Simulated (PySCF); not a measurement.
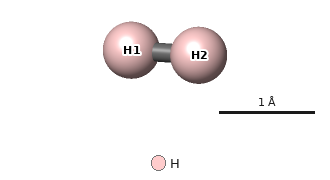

*The starting structure (ball-and-stick view, seen at a tilt; atoms are numbered from 1 in the order of the input).*

Bond lengths as drawn: H–H 0.78 Å.

# Geometry relaxation of H₂

System: H₂ (hydrogen molecule).
Method: PBE0-D3(BJ)/def2-SVP geometry optimisation, gas phase (PySCF 2.14.0).

The input:
```
{"job": {"xc": "PBE0", "basis": "def2-SVP", "d3": "d3bj", "grid": 1, "kind": "geom"}, "charge": 0, "multiplicity": 1}
H      0.390901    -0.006640    -0.004654
H     -0.385387     0.009177    -0.023643
```

The first line tells a small driver script what to run in PySCF; the rest is the geometry in Å.

Run on 1 CPU thread, shared host.

Launched with:
```bash
OMP_NUM_THREADS=1 python <driver script> task.json out
```

What the program printed:
```
step   0  E = -1.16371235  max force = 0.010363
step   1  E = -1.16386525  max force = 0.001738
step   2  E = -1.16383874  max force = 0.004537
step   3  E = -1.16386698  max force = 0.001335
step   4  E = -1.16386960  max force = 0.000011
optimisation converged
```

Trajectory as extended XYZ (Å, eV, eV/Å), 5 frames, from step=0 to step=4:
```
2
Properties=species:S:1:pos:R:3:forces:R:3 step=0 energy=-31.66623
H     0.3909   -0.0066   -0.0046   -0.5329   0.0109  -0.0131
H    -0.3854    0.0092   -0.0236    0.5329  -0.0109   0.0131
2
Properties=species:S:1:pos:R:3:forces:R:3 step=1 energy=-31.67039
H     0.3700    0.0618   -0.0864    0.0894   0.0147  -0.0176
H    -0.3645   -0.0593    0.0581   -0.0894  -0.0147   0.0176
2
Properties=species:S:1:pos:R:3:forces:R:3 step=2 energy=-31.66966
H     0.3746    0.0625   -0.0872   -0.2333  -0.0385   0.0458
H    -0.3691   -0.0600    0.0589    0.2333   0.0385  -0.0458
2
Properties=species:S:1:pos:R:3:forces:R:3 step=3 energy=-31.67043
H     0.3723    0.0622   -0.0868   -0.0686  -0.0113   0.0135
H    -0.3668   -0.0597    0.0585    0.0686   0.0113  -0.0135
2
Properties=species:S:1:pos:R:3:forces:R:3 step=4 energy=-31.67050
H     0.3713    0.0620   -0.0866   -0.0006  -0.0001   0.0001
H    -0.3658   -0.0595    0.0583    0.0006   0.0001  -0.0001
```

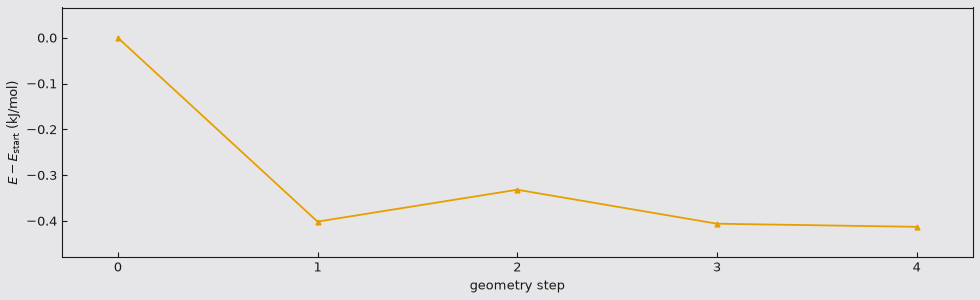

*Progress of the relaxation, step by step (steps are counted from 0).*

The largest moves after the best rigid fit, 0.008 Å, are those of H1 and H2. Distances before and after: H1–H2 0.777 → 0.761 Å. After 4 geometry steps the energy has fallen by 0.41 kJ/mol. Largest force component: 0.53 eV/Å at the start, 0.0006 eV/Å at the end. (Atoms are counted from 1 in the order of the input.)

Key numbers:

- outcome: converged
- total energy: −1.163870 hartree
- dipole moment: 0.00 D
- point group: Dinfh
- peak memory: 0.22 GiB

The PBE0-D3(BJ)/def2-SVP geometry optimisation behind this (2 atoms in its input) took 0.24 s on one thread of Intel Xeon 6975P-C. The machine was shared with other jobs, which can slow a run.
